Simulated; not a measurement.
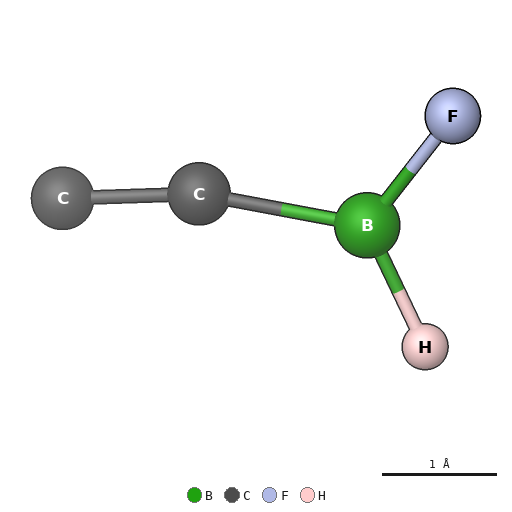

Atoms fade into the background with distance from the viewer. Charge 0, doublet. Computed geometry: PBE-D4/def2-SVP optimisation. No frequency run is at hand to confirm it as a minimum. Masses are those of the most abundant isotopes; constants are for the rigid equilibrium geometry.

What kind of rotor is it, and what are its rotational constants in MHz?

An asymmetric top (Cs): A = 59260, B = 4450, C = 4139 MHz. Ray's parameter κ is −0.99, close to the prolate limit.

Time and hardware: the calculation behind this (5 atoms in its input) took 17 s on 2 threads of Intel Xeon Platinum 8259CL. The host was shared, and the program was a development build.
